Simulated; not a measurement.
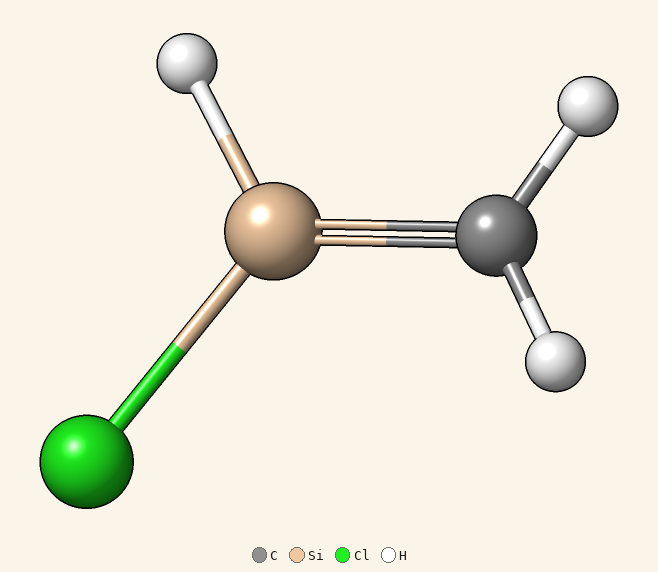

(Drawn from a calculation with the program.)

Ball-and-stick drawing of a structure. Double and triple bonds are drawn as two and three sticks.

Identify the structure.

The molecule is CH₃ClSi. SMILES: `C=[SiH]Cl`. It has no ring. Among its groups: Si–H bond. The point group is Cs. All atoms lie on one plane. Coordination: 1 C trigonal planar; 1 Si trigonal planar.

The PBE0-D4/def2-TZVP relaxation behind this (6 atoms in its input) took 14 s on 2 threads of Arm Neoverse V1. The host was shared, so the time is rough. The program was a development build.
